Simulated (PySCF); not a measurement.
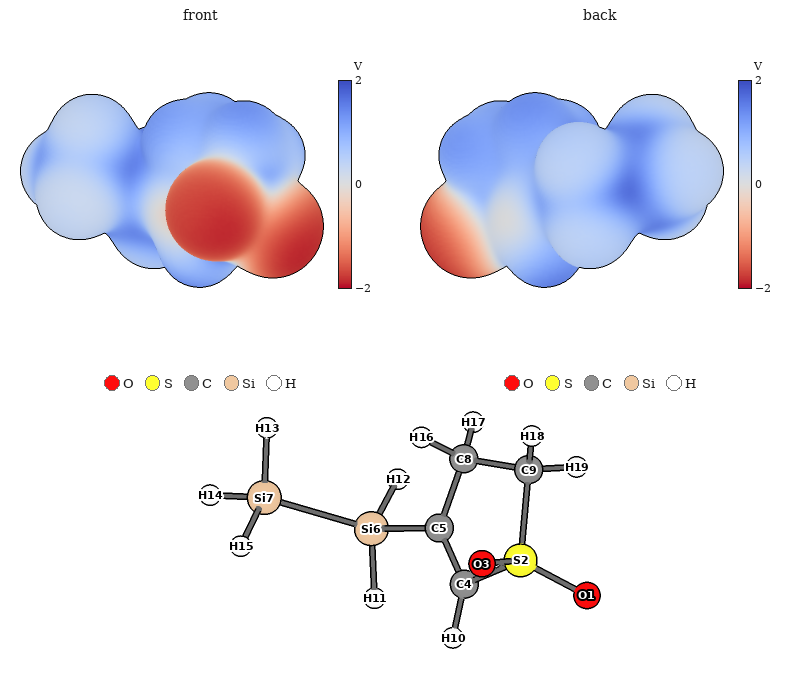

C4H10O2SSi2. The electrostatic potential painted on the density surface at 0.002 e/bohr³, seen from the front and from behind; red is negative and blue positive. The bare structure is drawn below in the same view.

Geometry: GFN2-xTB.

Method: PySCF 2.14.0, PBE0/pcSseg-1, SCF density, gas phase, non-relativistic.

The calculation's input:

```
{"job": {"kind": "nmr", "xc": "PBE0", "basis": "pcSseg-1"}, "charge": 0, "multiplicity": 1}
O     -3.537145     0.837546    -1.088658
S     -2.371306     0.996755    -0.261659
O     -2.220671     2.248251     0.434324
C     -0.851149     0.614373    -1.121184
C     -0.118469    -0.224485    -0.415552
Si     1.634434    -0.772655    -0.868888
Si     3.145548     0.374158     0.463723
C     -0.711577    -0.680624     0.896065
C     -2.200877    -0.397852     0.909705
H     -0.612730     1.081163    -2.054482
H      1.771610    -0.556883    -2.312517
H      1.643551    -2.229349    -0.659887
H      2.908174     0.114387     1.888709
H      4.520358    -0.045278     0.180842
H      3.077757     1.824046     0.272379
H     -0.212755    -0.126056     1.696293
H     -0.499054    -1.740608     1.050416
H     -2.587939    -0.095793     1.875592
H     -2.787565    -1.211847     0.495585
```

Run with:

```sh
OMP_NUM_THREADS=1 python probes_run.py task.json out
```

**Where is the surface potential most negative and most positive?**

The most negative region (about −1.8 V) lies over O1 and O3, the most positive (about +1.6 V) over Si6.

**What dipole moment does the calculation give?**

Its dipole moment is 5.36 D.

Time and hardware: the PBE0/pcSseg-1 NMR shielding run behind this (19 atoms in its input) needed 1.9 min of wall time on one thread of Arm Neoverse N1, with a peak memory of 1.1 GiB. The host was shared with other jobs, which can slow a run.
